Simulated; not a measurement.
```sh
dft run in.yaml --threads 2 --pin off --events-out ev --progress --plain --max-ram 4352MiB
```

```yaml
crystal:
  periodic: [false, false, false]
  atoms:
    - {symbol: C, position_ang: [-0.125029, 2.162912, -1.292174]}
    - {symbol: C, position_ang: [-0.451060, -1.655064, 0.450876]}
    - {symbol: Si, position_ang: [0.105229, -0.023859, 0.576395]}
    - {symbol: N, position_ang: [0.147714, 1.194227, -0.509624]}
    - {symbol: H, position_ang: [0.753160, 2.327555, -1.993913]}
    - {symbol: H, position_ang: [0.750622, 0.382270, 1.854926]}
    - {symbol: H, position_ang: [-0.929190, -2.086187, -0.420820]}
    - {symbol: H, position_ang: [-0.285338, -2.320117, 1.293116]}
basis:
  gaussian: {orbitals: "def2-TZVPPD.json"}
total_charge: -1
hamiltonian: {xc: r2scan, dispersion: d4}
```

Work out the structure from the coordinates.

The species is C2H4NSi(-). This geometry has C1 symmetry. Coordination, clear cases only: 1 C bent; 1 C trigonal planar; 1 Si trigonal planar.

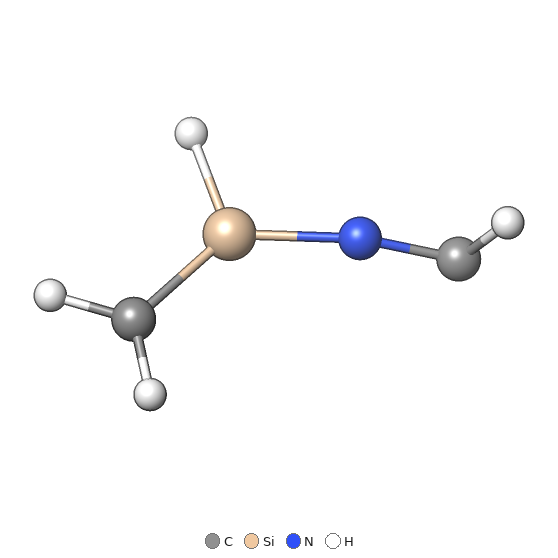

Timing: the r2SCAN-D4/def2-TZVPPD run behind this (8 atoms in its input) took 2.1 s of wall time on 2 threads of AMD EPYC 9B45. The host was shared with other jobs. The program was a development build.
